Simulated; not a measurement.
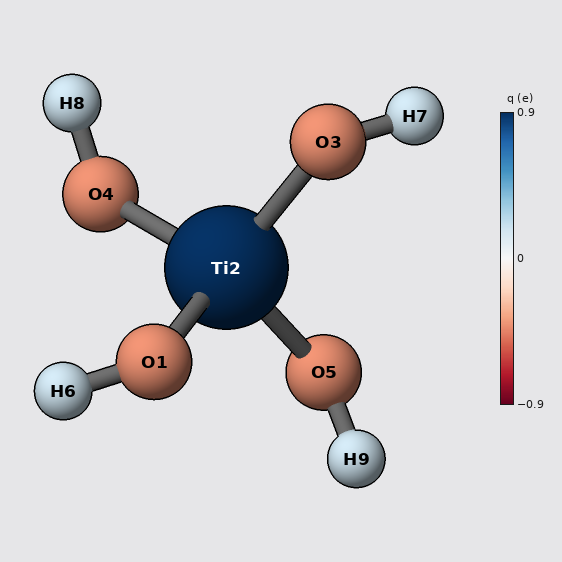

Atoms are coloured by their Mulliken charges. The species is neutral and a spin singlet. The computed structure is the end point of a PBE-D4/def2-SVP optimisation. No frequency run is at hand to confirm it as a minimum. Properties computed with RKS PBE-D4/def2-SVP.

List the Mulliken charges.

| atom | value (e) |
| --- | --- |
| O1 | −0.41 |
| Ti2 | 0.89 |
| O3 | −0.41 |
| O4 | −0.41 |
| O5 | −0.41 |
| H6 | 0.19 |
| H7 | 0.19 |
| H8 | 0.19 |
| H9 | 0.19 |

Mulliken values depend strongly on the basis set and can even reverse the polarity of a bond.

Cost: the run behind this (9 atoms in its input) took 18 s of wall time on 4 threads of Arm Neoverse V2. The host was shared, so the time is rough. The program was a development build.
